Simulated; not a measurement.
# Electronic density of states of amorphous SiO₀.₇₁

Amorphous SiO₀.₇₁. The cell has 87 atoms. It was melted and quenched with a machine-learned potential, then relaxed with the functional used here. Computed with PBE (a plane-wave cutoff of 420 eV and the Γ point alone). The curves show what each element contributes.

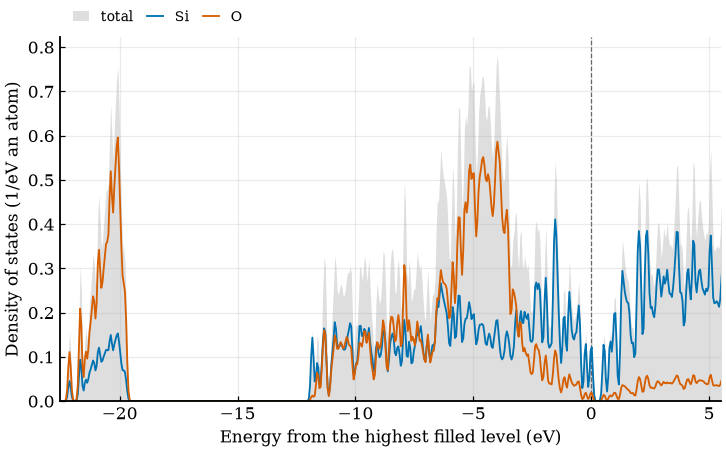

The gap between the highest filled and the lowest empty level is 0.5 eV. Only the Γ point was run; other k-points may narrow this a little. The uppermost 1.5 eV of filled states are mostly Si p (about 70 %), then O p (20 %). In the first eV above the gap, Si p has the largest share (about 60 %). Above the gap the curves fall short of the total, since atomic orbitals describe the empty states only in part. Gaps from PBE are as a rule too small. This cell is one sample of the disorder; single levels at the edges of the gap, and with them its width, differ from sample to sample.

Run time: 23 s on 4 threads of Arm Neoverse V1, shared host (SCF and DOS, PBE, Si17O12, 87 atoms, k-mesh 1×1×1, cutoff 420 eV).
